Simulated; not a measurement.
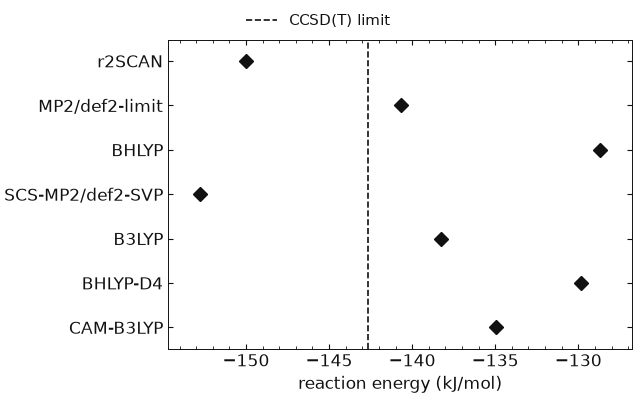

Electronic reaction energy of CH₇BOSi (BCO[SiH3]) → CH₇BOSi (CB(O)[SiH3]) (SMILES in brackets) at several levels (functionals in def2-TZVPP unless a basis is named), isolated molecules at PBE0-D4 triple-zeta geometries, minima by their frequencies, no zero-point or thermal terms. The line is frozen-core CCSD(T) at the basis limit (MP2 extrapolated from triple and quadruple zeta, plus CCSD(T) less MP2 in a smaller set). No dispersion term is added to r2SCAN, BHLYP, B3LYP and CAM-B3LYP. The distance of SCS-MP2/def2-SVP to the limit includes basis error.

**What do zero-point energy and temperature add?**

Zero-point change 8.9 kJ/mol; at 298.15 K and 1 bar the CCSD(T) limit plus thermal terms gives an enthalpy of reaction of −133.1 and a free energy of −135.3 kJ/mol (harmonic PBE0-D4 modes, ideal gas).

**Give the values.**

| level | kJ/mol | less CCSD(T) limit |
| --- | --- | --- |
| r2SCAN | −150.0 | −7.3 |
| MP2/def2-limit | −140.7 | 2.0 |
| BHLYP | −128.7 | 14.0 |
| SCS-MP2/def2-SVP | −152.8 | −10.1 |
| B3LYP | −138.3 | 4.4 |
| BHLYP-D4 | −129.8 | 12.8 |
| CAM-B3LYP | −134.9 | 7.7 |
| CCSD(T) limit | −142.7 | 0.0 |

Note: one conformer of each flexible molecule.
